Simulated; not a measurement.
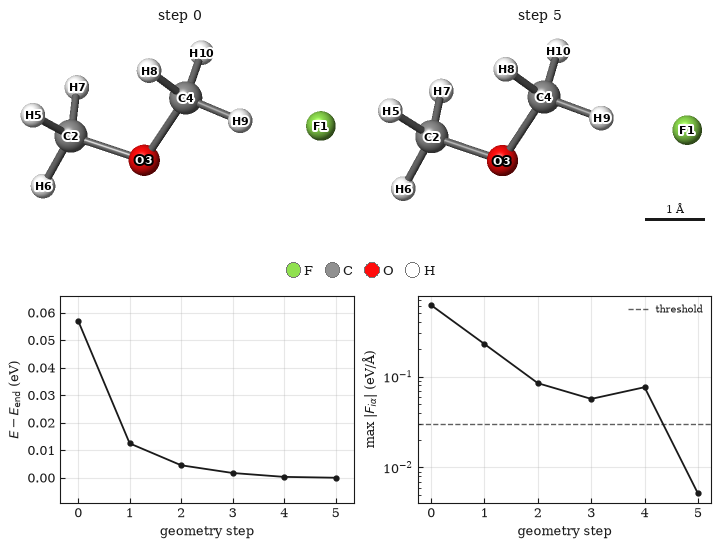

First and last geometry of a relaxation of C2H6FO (charge −1) (coarse preliminary run), with the history of the run. A ball-and-stick model, seen at a tilt.

These are results of an electronic-structure code, RKS PBE-D4/def2-SVPD, not measurements. Settings: force threshold 0.03 eV/Å; at most 250 steps.

**Did the run converge, and what did it change?**

It converged. The atom that moves furthest after the best rigid fit is F1 (0.21 Å). By element the largest moves are F 0.21 Å, H 0.14 Å, C 0.09 Å, O 0.09 Å. Some distances before and after: C4–H9 1.116 → 1.146 Å, C2–H6 1.091 → 1.110 Å, C2–H5 1.102 → 1.121 Å, O3–C4 1.417 → 1.435 Å. After 5 geometry steps the energy has fallen by 0.057 eV. Largest force component: 0.61 eV/Å at the start, 0.0052 eV/Å at the end.

```
step  E − E(0), eV  largest force component, eV/Å
   0        0.0000                         0.6126
   1       -0.0446                         0.2286
   2       -0.0525                         0.0848
   3       -0.0553                         0.0569
   4       -0.0567                         0.0765
   5       -0.0570                         0.0052
```

Time and hardware: the run behind this (10 atoms in its input) took 8 s (wall time) on 4 threads of Arm Neoverse V1. Launch command: `dft run in.yaml --threads 4 --pin off --events-out ev --progress --plain --max-ram 9574MiB`. The host was shared with other jobs. The program was a development build.
